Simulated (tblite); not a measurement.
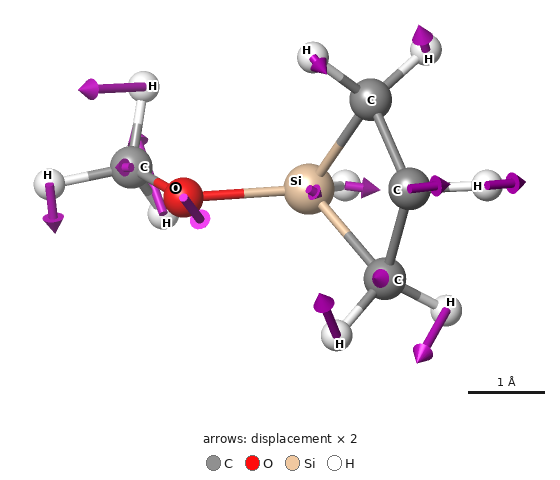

This is a relaxation of C₄H₉OSi (multiplicity 2). The starting structure is drawn; purple arrows show the displacements, magnified 2 times. The two geometries are superimposed by the best rigid fit.

A ball-and-stick model, seen at a tilt.

Theory: tblite, GFN2-xTB geometry optimisation, gas phase. 

> What happened in the run?

After 109 geometry steps the energy has fallen by 73.7 kJ/mol. The atom that moves furthest after the best rigid fit is an H atom (0.68 Å). By element the largest moves are H 0.68 Å, O 0.48 Å, C 0.33 Å, Si 0.13 Å. Near-neighbour distances that change, for instance: C–Si 1.856 → 1.920 Å, O–Si 1.679 → 1.620 Å, C–H 1.133 → 1.095 Å, C–H 1.099 → 1.074 Å. Bond angles that change, for instance: C–O–Si 110.3° → 129.2°, Si–C–H 109.1° → 119.3°, O–Si–C 112.6° → 122.2°. Among other motions, torsion angles change about O–Si by about 25°. The run took 0.65 s on 1 thread of Arm Neoverse V1, with other jobs on the host.
